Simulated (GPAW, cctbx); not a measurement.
# Hf: does the functional change the density? PBE, LDA, RPBE and r²SCAN

Hf in the hexagonal space group P6₃/mmc, with a = 3.208 Å and c = 5.072 Å. The same cell was run with PBE, LDA, RPBE and r²SCAN in GPAW, and the bars show how far three structure factors of the conventional cell lie from those by PBE. The geometry is the one relaxed with PBE. Core electrons are frozen as in free atoms, for r²SCAN as in those by PBE.

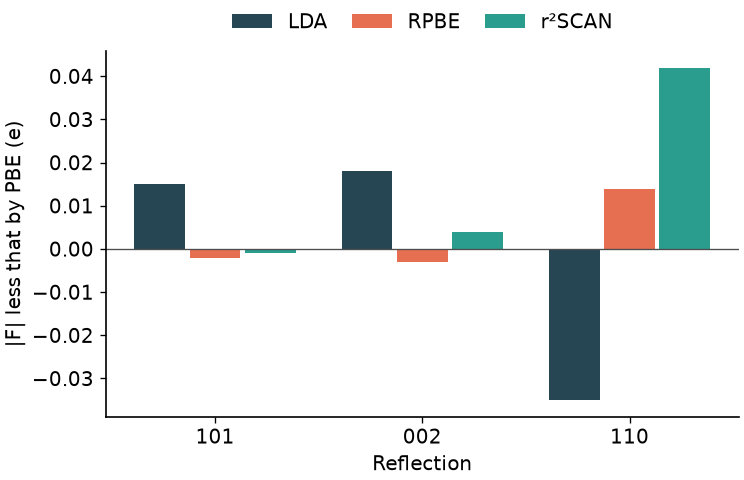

| functional | F(101) (e) | F(002) (e) | F(110) (e) |
| --- | --- | --- | --- |
| PBE | 104.394 | 121.756 | 106.531 |
| LDA | 104.409 | 121.774 | 106.496 |
| RPBE | 104.392 | 121.753 | 106.545 |
| r²SCAN | 104.393 | 121.760 | 106.573 |

The largest difference is 0.042 e, by r²SCAN on 110. For comparison, bonding itself changes |F| of 110 by 0.160 e with PBE, so the functional matters on that scale.

Unless a measurement is named, the values are calculated.

What the underlying runs cost (Hf), on shared hosts:

| program | run | level | atoms | k-mesh | cutoff | hardware | runs | wall time |
| --- | --- | --- | --- | --- | --- | --- | --- | --- |
| GPAW | SCF and density | PBE | 2 | 8×8×5 | 450 eV | 8 MPI ranks of Arm Neoverse V2 | 1 | 4.6 s |
| cctbx | structure factors | – | – | – | – | 1 thread of Arm Neoverse V2 | 4 | 0.24 to 0.29 s each |
| GPAW | SCF and density | LDA | 2 | 8×8×5 | 450 eV | 8 MPI ranks of Arm Neoverse V2 | 1 | 5.1 s |
| GPAW | SCF and density | RPBE | 2 | 8×8×5 | 450 eV | 8 MPI ranks of Arm Neoverse V2 | 1 | 5.1 s |
| GPAW | SCF and density | r2SCAN | 2 | 8×8×5 | 450 eV | 8 MPI ranks of Arm Neoverse V2 | 1 | 7.9 s |

Each time is that of one step. Some steps read the files of earlier runs, which need not all be listed here.
